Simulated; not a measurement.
**Re2S: one candidate structure**

Where does Re2S go from the start given, tetragonal zirconia type (P4_2/nmc, No. 137)?

Computed with an electronic-structure code (DFT PBE, scalar-relativistic, plane waves, PAW, unless a step's input says otherwise).

## 1. The system as given

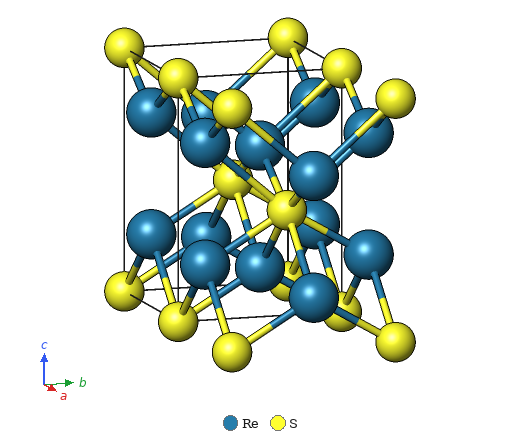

The starting structure, seen slightly off an axis (rhenium blue, sulfur yellow). 2×1×1 cells are drawn. Atoms on the faces are drawn again on the opposite ones.

Structure file:

```
CELL_PARAMETERS angstrom
4.19533 0.00000 0.00000
0.00000 4.19533 0.00000
0.00000 0.00000 6.03966
ATOMIC_POSITIONS crystal
Re 0.00000 0.50000 0.20300
Re 0.00000 0.50000 0.70300
Re 0.50000 0.00000 0.29700
Re 0.50000 0.00000 0.79700
S 0.00000 0.00000 0.00000
S 0.50000 0.50000 0.50000
```

This is candidate A: tetragonal zirconia type (P4_2/nmc, No. 137).

## 2. Quick check of gap, pressure and forces (candidate A)

Contents of input.yaml:

```yaml
crystal:
  lattice:
    - [4.1953286194, 0.0, 0.0]
    - [0.0, 4.1953286194, 0.0]
    - [0.0, 0.0, 6.039658592]
  atoms:
    - { symbol: Re, position: [0.0, 0.5, 0.203], spin: 1.0 }
    - { symbol: Re, position: [0.0, 0.5, 0.703], spin: 1.0 }
    - { symbol: Re, position: [0.5, 0.0, 0.297], spin: 1.0 }
    - { symbol: Re, position: [0.5, 0.0, 0.797], spin: 1.0 }
    - { symbol: S, position: [0.0, 0.0, 0.0] }
    - { symbol: S, position: [0.5, 0.5, 0.5] }
basis:
  ecutwfc: 420
kpoints:
  mp_grid: { grid: [4, 4, 4] }
hamiltonian:
  xc: pbe
scf:
  occupations: { method: gaussian, width: 0.1 }
  lower_state_search: "off"
output:
  forces: true
  stress: true
  eigenvalues: true
  populations: true
magnetization:
  spin_polarized: true
```

The run is started by

```sh
$ dft run input.yaml --threads 1 --pin off --max-ram 2560MiB --backend cpu --events-out ev --progress --plain --runs-dir out
```

The log of the run (excerpt; [...] marks lines left out):

```text
Warning: RAYON_NUM_THREADS=1 ignored (pool sized by the plan → 1); use --threads N
[...]
Pseudopotentials: kind: paw
Pseudopotential: Re, paw, valence charge 15, recommended cutoff 420 eV (normal), Re.paw
Pseudopotential: S, paw, valence charge 6, recommended cutoff 420 eV (normal), S.paw
Functional definition: PBE
[...]
Crystal: 6 atoms, lattice volume = 106.303 Å³
Basis set: ecut = 420 eV, 2073 PW (Γ), exchange–correlation on 60×60×90 points (8 copies of the dense FFT grid, shifted against one another)
Bands: 46, of which v1, the nominal top of the filled ones, is band 36 counted from 1 (35 counted from 0)
Symmetry: 16 space group operations
Space group: P42/nmc (ITA 137), of the structure as read, at distance tolerance 4.7e-5 Å
Magnetic group: BNS 137.507 (UNI 1167), of the structure as read, at distance tolerance 4.7e-5 Å
k-points: 18 of 64
[...]
WARN: the starting moments were not kept: the SCF closed with an absolute magnetisation of 1.4e-5 μB, where they sum to 4 μB in size (4 sites). That is at most 0.1 of that sum. Measured as dr2_m measures the in/out step, that magnetisation stands 1.3e-11 eV from none, at or under the [...]
--- Forces (eV/Å), atoms counted from 1 ---
  atom   1  Re    -0.00000000     0.00000000    -1.27216345
  atom   2  Re     0.00000000     0.00000000    -1.27216345
  atom   3  Re    -0.00000000     0.00000000     1.27216345
  atom   4  Re     0.00000000     0.00000000     1.27216345
  atom   5  S      0.00000000     0.00000000     0.00000000
  atom   6  S      0.00000000     0.00000000    -0.00000000
[...]
--- Stress (GPa, compression-positive) ---
      -27.337268       0.000000       0.000000
        0.000000     -27.337268       0.000000
        0.000000       0.000000     -28.393632
  P = ⅓ Tr σ = -27.6894 GPa (-276.894 kbar)
--- Band table (eV; the first three rows and the last of 36) ---
[...]
--- Löwdin populations: 6 sites ---
  site symbol       q [e]    m [muB]
     0     Re     14.8575     0.0000
     1     Re     14.8575     0.0000
     2     Re     14.8575     0.0000
     3     Re     14.8575     0.0000
     4      S      5.8218    -0.0000
     5      S      5.8218    -0.0000
  spilling = 0.012863 (of n_electrons = 72.000000)
```

It took 18 s on 1 thread of Intel Xeon Platinum 8488C (Sapphire Rapids), shared host; peak memory 0.47 GiB.

By site:

```csv
atom,Löwdin electrons
Re1,14.86
Re2,14.86
Re3,14.86
Re4,14.86
S5,5.82
S6,5.82
```

The Löwdin counts miss 0.93 of the 72 electrons, which the atomic orbitals do not span, so they are no charges.

Read-out: pressure -27.7 GPa, largest force 1.27 eV/Å, gap on this mesh none (metal). Stress or forces are large, so a loose relaxation on a coarse mesh comes first.

[end of part 1 of 3]
